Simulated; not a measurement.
# MoS2/WS2: band offsets and transmission through a thin layer, part 6 of 6

Aim: the band alignment of MoS2/WS2 and what a thin layer of the second crystal passes. The lead is MoS2 3R layers and the layer set into it WS2 3R layers, on a common net of side 3.17 Å (+0.0 % and +0.0 % against typed lattice constants near PBE's). Layer spacings come from each crystal relaxed along the normal on that net, and the joins take the mean spacing. The first steps treat the bulk crystals alone.

PBE+D3(BJ) DFT, plane waves, PAW files (the session's first sound run).

So far. Step 15 (T(E) with relaxed joins, stack MoS2 12 / WS2 15 …): At the listed wavevectors the lead's channels close after -0.47 eV and open again at +0.33 eV (grid energies). At +0.53 eV, 0.2 eV over the upper of these grid energies, the mean transmission is 0.011, and at -0.67 eV it is 0.44. In the worse lead the potential repeats within 6.3 meV, which the program lets pass. Step 16 (Band offsets on the relaxed joins): The valence offset is +0.11 eV.

### 17. The same cell, other settings

This step: PBE DFT, plane waves, PAW files; ballistic transmission by layer matching, the first crystal as both leads; changed: hamiltonian.dispersion = "d4", basis.xc_grid = 1, hamiltonian.hubbard = {"sites": [{"species": "Mo", "l": "d", "u_eff": 3.0}], "double_counting": "amf"}.

System of this step: MoS2 (12) / WS2 (3). The cell holds 15 atoms: 10 S, 4 Mo and 1 W. Its edges and angles: a = 3.170 Å, b = 3.170 Å, c = 30.006 Å, α = 93.0°, β = 87.0°, γ = 120.0°. Regions: 0: MoS2, 12 atoms (8 S and 4 Mo); 1: WS2, 3 atoms (2 S and 1 W). The structure's axis is c.

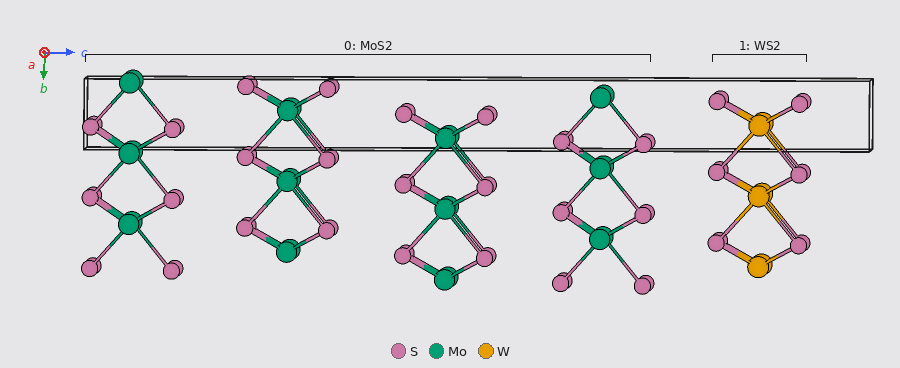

The cell of this step (sulfur pink, molybdenum teal, tungsten orange). Bonds to atoms that aren't drawn are left out. 2×3×1 cells are drawn.

This run repeats an earlier one, its twin (the barrier run, MoS2 12 / WS2 3), with four settings changed (hamiltonian.dispersion, hamiltonian.hubbard.sites, hamiltonian.hubbard.double_counting, basis.xc_grid; files written aside). It is meant to test how the run responds to these settings. Where the input is shown as a difference, that is against the step before, not the twin.

The input, input.yaml:

```yaml
crystal:
  lattice:
    - [3.17, 0.0, 0.0]
    - [-1.585, 2.74530053, 0.0]
    - [1.585, -0.9151001767, 29.9502597117]
  atoms:
    - { symbol: S, position: [0.3333333333, 0.6666666667, 0.0] }
    - { symbol: Mo, position: [-0.0173283393, 0.0173283393, 0.0519850178] }
    - { symbol: S, position: [0.2986575114, 0.7013424886, 0.1040274658] }
    - { symbol: S, position: [-0.0665555675, 0.0665555675, 0.1996667026] }
    - { symbol: Mo, position: [0.5827827599, 0.4172172401, 0.2516517204] }
    - { symbol: S, position: [-0.1012313895, 0.1012313895, 0.3036941684] }
    - { symbol: S, position: [0.5335555316, 0.4664444684, 0.3993334053] }
    - { symbol: Mo, position: [0.182893859, 0.817106141, 0.451318423] }
    - { symbol: S, position: [0.4988797096, 0.5011202904, 0.5033608711] }
    - { symbol: S, position: [0.1336666307, 0.8663333693, 0.5990001079] }
    - { symbol: Mo, position: [-0.2169950419, 0.2169950419, 0.6509851256] }
    - { symbol: S, position: [0.0989908088, 0.9010091912, 0.7030275737] }
    - { symbol: S, position: [-0.2663859429, 0.2663859429, 0.7991578286] }
    - { symbol: W, position: [0.3828368922, 0.6171631078, 0.8514893233] }
    - { symbol: S, position: [-0.301289915, 0.301289915, 0.9038697451] }
kpoints:
  mp_grid: { grid: [12, 12, 1] }
scf:
  occupations: { method: fermi_dirac, width: 0.02585 }
  max_iter: 120
hamiltonian:
  xc: pbe
  dispersion: d4
  hubbard: { sites: [{ species: Mo, l: d, u_eff: 3.0 }], double_counting: amf }
output:
  eigenvalues: true
  transmission:
    leads: [[4, 7]]
    kpoints: [[0.0, 0.0], [0.1823, 0.1849]]
    e_range: [-1.87, 2.33]
    de: 0.05
  write_potential: true
  write_density: true
  volumetric_format: npy
basis:
  xc_grid: 1
```

On the command line:

```sh
dft run input.yaml --threads 8 --pin off --max-ram 20480MiB --backend cpu --events-out ev --progress --plain --runs-dir out
```

Numbers of over 12 decimals in the logs are rounded to 6 here.

What it wrote:

```text
Warning: crystal.symmetry: narrowed to the stabiliser of the k-point mesh — unitary ops 6 → 2; excluded 4 operations that carry a point of the 12×12×1 mesh (shift [0, 0, 0]) off the mesh (the run samples exactly the mesh kpoints.mp_grid names, as under crystal.symmetry.detect: false, and its converged state has the mesh's symmetry, not the crystal's; ε∞, the Born charges and the force constants of a linear response (`dielectric:` by the response, `phonons.method: dfpt`) are averaged over those of the crystal's operations that the state keeps within a tolerance, where `mesh_tensors`, `unaveraged_element` or `gamma_mean_max_change_ev_ang2` stands beside them; [rest of the remark cut]
S: projections on atomic orbitals take those of the free atom [Ne] 3s2 3p4, of charge +0.00 (hamiltonian.pseudopotentials.projection_atoms); the dataset's partial waves leave at most 1.6e-7 of an orbital's norm unspanned inside its sphere
Mo: projections on atomic orbitals take those of the free atom [Ar 3d10] 4s2 4p6 4d5 5s1, of charge +0.00 (hamiltonian.pseudopotentials.projection_atoms); the dataset's partial waves leave at most 6.0e-6 of an orbital's norm unspanned inside its sphere
W: projections on atomic orbitals take those of the free atom [Kr 4d10 4f14] 5s2 5p6 5d4 6s2, of charge +0.00 (hamiltonian.pseudopotentials.projection_atoms); the dataset's partial waves leave at most 6.5e-5 of an orbital's norm unspanned inside its sphere
Engine: dft, x86_64-unknown-linux-gnu
Pseudopotentials: kind: paw
Pseudopotential: S, paw, valence charge 6, recommended cutoff 420 eV (normal), S.paw
Pseudopotential: Mo, paw, valence charge 14, recommended cutoff 420 eV (normal), Mo.paw
Pseudopotential: W, paw, valence charge 14, recommended cutoff 420 eV (normal), W.paw
Functional definition: PBE
  parameter kappa = 0.804
  parameter beta = 0.066725
  exchange = pbe_x(kappa = kappa, mu = beta*pi^2/3)
  correlation = pbe_c(beta = beta)
Crystal: 15 atoms, lattice volume = 260.645 Å³
Basis set: ecut = 420 eV, 5081 PW (Γ)
Bands: 80, of which v1, the nominal top of the filled ones, is band 65 counted from 1 (64 counted from 0)
Symmetry: 2 space group operations
k-points: 43 of 144 (time reversal used)
Non-local potential: S, projectors of the file, l = 0: 2, l = 1: 2, l = 2: 2
Non-local potential: Mo, projectors of the file, l = 0: 3, l = 1: 2, l = 2: 2, l = 3: 1
Non-local potential: W, projectors of the file, l = 0: 3, l = 1: 2, l = 2: 2, l = 3: 1
PAW form: soft (Blöchl's): semilocal exchange-correlation on the pseudo side does not see the compensation charge
PAW one-centre angular grid: S, 110 points (default); XC on 64 Gauss nodes
PAW one-centre angular grid: Mo, 590 points (default); XC on 64 Gauss nodes
[...]
SCF iter   6: F=—  HF=-39249.012978 eV  |F-HF|=—  |Δ(HF+E_count)|=   1.12e-3  Δρ=4.91e-4  dr2=7.73e-4  ethr=1.40e-5  ⟨swp⟩=2.1  Hψ=5056  notcnv=0  defer=244
SCF iter   7: F=—  HF=-39249.013814 eV  |F-HF|=—  |Δ(HF+E_count)|=   8.35e-4  Δρ=1.83e-4  dr2=1.92e-4  ethr=5.95e-7  ⟨swp⟩=2.0  Hψ=5131  notcnv=0  defer=244
SCF iter   8: F=—  HF=-39249.013846 eV  |F-HF|=—  |Δ(HF+E_count)|=   3.19e-5  Δρ=8.67e-5  dr2=3.59e-5  ethr=1.48e-7  ⟨swp⟩=2.0  Hψ=4635  notcnv=0  defer=244
SCF iter   9: F=—  HF=-39249.013837 eV  |F-HF|=—  |Δ(HF+E_count)|=   9.07e-6  Δρ=2.34e-5  dr2=3.83e-6  ethr=2.76e-8  ⟨swp⟩=2.0  Hψ=4867  notcnv=0  defer=244
SCF iter  10: F=—  HF=-39249.013838 eV  |F-HF|=—  |Δ(HF+E_count)|=   1.84e-6  Δρ=1.33e-5  dr2=1.49e-6  ethr=2.95e-9  ⟨swp⟩=2.0  Hψ=4731  notcnv=0  defer=244
SCF iter  11: F=—  HF=-39249.013839 eV  |F-HF|=—  |Δ(HF+E_count)|=   2.84e-7  Δρ=6.51e-6  dr2=2.54e-7  ethr=1.15e-9  ⟨swp⟩=2.0  Hψ=4455  notcnv=0  defer=244
SCF iter  12: F=-39249.013839 eV  HF=-39249.013839 eV  |F-HF|=5.68e-9  |Δ(HF+E_count)|=   7.34e-8  Δρ=1.86e-6  dr2=1.35e-8  ethr=7.69e-11  ⟨swp⟩=9.3  Hψ=9780  notcnv=0
SCF 1 converged in 12 iterations: F = -39249.013839 eV  dr2 = 1.35e-8
[...]
SCF converged after 12 iterations
Free energy (F): -39249.013839 eV
Harris-Foulkes:  -39249.013839 eV  (|F-HF|=5.68e-9)
Internal energy: -39249.013839 eV  (E = F + TS)
E sigma→0 (E₀):  -39249.013839 eV
Entropy (-TS):   -0.000000 eV (-0.000 meV/atom)
Fermi energy:    11.921548 eV
--- Per-component energies (eV) ---
  E_band       = -756.755783
  E_kinetic    = 3293.696504
  E_local      = -9060.306305  (includes V_loc(G=0)·N_el)
  E_nonlocal   = 854.522651
  E_hartree    = 3470.804627
  E_xc         = -1977.828835
  E_vxc        = -2037.374318  (∫ρ·V_xc dr)
  E_hubbard    = -0.149902  (on-site DFT+U / exact-exchange correction)
  E_vhub       = -0.299797  (the Hubbard potential's part of the band-sum identity)
  E_paw        = -27369.385528  (= ΣΔE_a)
  E_vpaw       = -748.609682  (= ΣTr[D̂ρ^β])
  E_aug_tail   = 0.000099  (compensation charges beyond the density's cutoff)
  E_ewald      = -8453.777503
  E_disp       = -6.589646  (pairwise vdW)
  E_smearing   = -0.000000  (= −TS)
  E_closure    = -0.000000  (closes the sum)
  Σ components = -39249.013839   (vs F -39249.013839, Δ=0.00e0)
DFT+U double counting: amf (around mean field; hamiltonian.hubbard.double_counting)
--- Band table (eV; the first three rows and the last of 43) ---
  k-point 0: bands = [... 61 lower, 11.1254, 11.2107, 11.4700, 11.6003, 13.5691, 13.5691, 13.5941, 13.5941, ... 11 higher]
  k-point 1: bands = [... 61 lower, 11.0077, 11.0853, 11.2486, 11.3758, 13.4988, 13.5233, 13.5439, 13.5546, ... 11 higher]
  k-point 2: bands = [... 61 lower, 10.5711, 10.6375, 10.6614, 10.7944, 12.9607, 13.0962, 13.2086, 13.2870, ... 11 higher]
  k-point 42: bands = [... 61 lower, 9.9860, 10.0814, 10.0990, 10.1411, 12.9953, 13.0095, 13.0304, 13.0485, ... 11 higher]
Occupation matrices written to <dir>
Error: transmission: the Hubbard projectors reach 9.3 Å along the current, further than the layers of crystal 0 that repeat its middle period. If it is a lead, lay that much of it and a period more on either side. If it is a film or a barrier, name the leads in `output.transmission.leads`
```

Wall time 18 s (8 threads of Intel Xeon at 2.70GHz, shared host); peak memory 1.7 GiB.

The run ended with an error after its SCF cycle had converged; no result of it is taken.

The program's message: “Error: transmission: the Hubbard projectors reach 9.3 Å along the current, further than the layers of crystal 0 that repeat its middle period. If it is a lead, lay that much of it and a period more on …”

### 18. What came out

```yaml
valence_band_offset_barrier_less_lead: 0.113 eV
conduction_band_offset_barrier_less_lead: 0.260 eV
valence_band_offset_relaxed_joins: 0.113 eV
conduction_band_offset_relaxed_joins: 0.260 eV
```

On joins as laid the valence offset is +0.11 eV and the conduction offset +0.26 eV. The gaps are staggered (type II): the layer blocks electrons and collects holes. The offsets join the lowest edges, whatever their valley, so carriers of one wavevector can meet a higher barrier. On relaxed joins the offsets are +0.11 and +0.26 eV, of the same type. A semilocal functional narrows gaps, and that error enters the offsets. The transmission is the mean over the listed wavevectors alone, without spin-orbit coupling.

[Logs are printed without paths, hosts, clocks, repeated set-up lines and the standing remarks that a program may print on its own settings, such as how far it seeks lower states.]

[Hosts, paths, dates, database ids (printed as entryN), source tags and the programs' standing remarks are cut or masked in the printed files.]
